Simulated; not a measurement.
# Electrostatic potential of Pd(311)

A slab of Pd(311) between vacuum on both sides (PBE-D3(BJ), 22 × 14 k-points in the plane). The curve is the electrostatic potential energy of an electron, averaged over planes parallel to the surface; zero is the Fermi level.

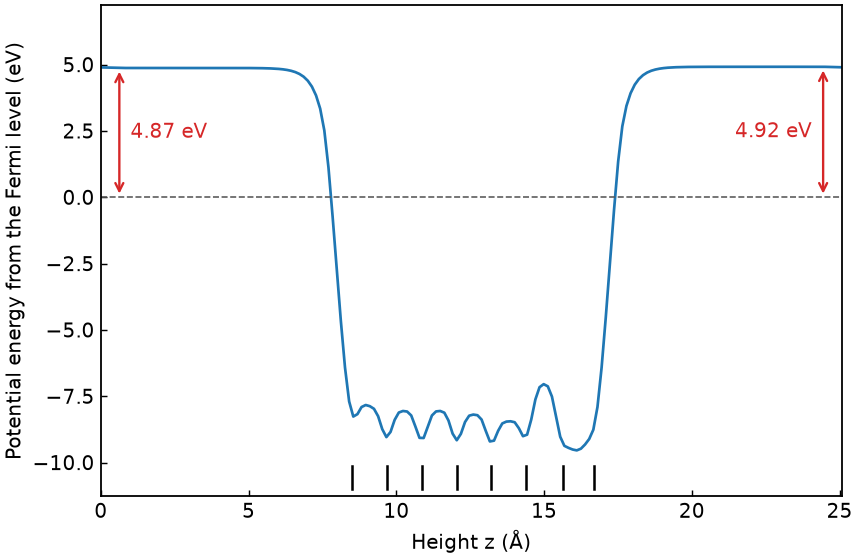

Away from the slab the potential is flat, and its height above the Fermi level is the work function: 4.92 eV on the upper face and 4.87 eV on the lower one. The difference of 0.05 eV is the step that the slab's dipole makes between its two sides. The ticks at the foot mark the eight atomic layers, 8.2 Å from the first to the last. Near the atoms the curve depends on how their cores are smoothed; only its flat parts count here.

Values given without a source come from calculations.

Run time: 2.2 min on 4 threads of Intel Xeon Platinum 8488C (Sapphire Rapids), shared host (SCF and DOS, PBE-D3(BJ), Pd, 8 atoms, k-mesh 22×14×1, cutoff 420 eV).
